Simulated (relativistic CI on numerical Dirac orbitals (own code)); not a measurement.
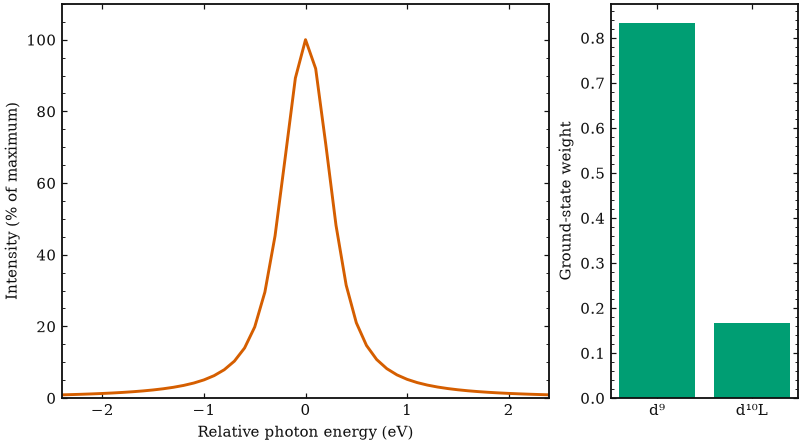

L₂,₃ X-ray absorption of nominal Cu²⁺ (d⁹) with Δ = 4, U_dd = 6.4, U_pd = 5.4, 10Dq = −0.25 (ligand 0), V(eg) = 1.38, V(t2g) = −2.34 eV, final-state hopping scaled by 0.9. Charge-transfer multiplet model of a cubic metal–ligand cluster, up to 1 ligand hole (L), atomic integrals computed for Dirac–Coulomb–Breit ions and scaled by 0.8, 20 K, Voigt broadening (Lorentzian 0.4 eV, Gaussian 0.3 eV). Energies are counted from the highest peak in the lower part of the range.

**Describe the spectrum and the ground state.**

The main maxima lie at 0.0 eV (100), heights in % of the largest. The ground state is 83 % d⁹ and 17 % d¹⁰L, with 9.17 d electrons and S = 0.50.
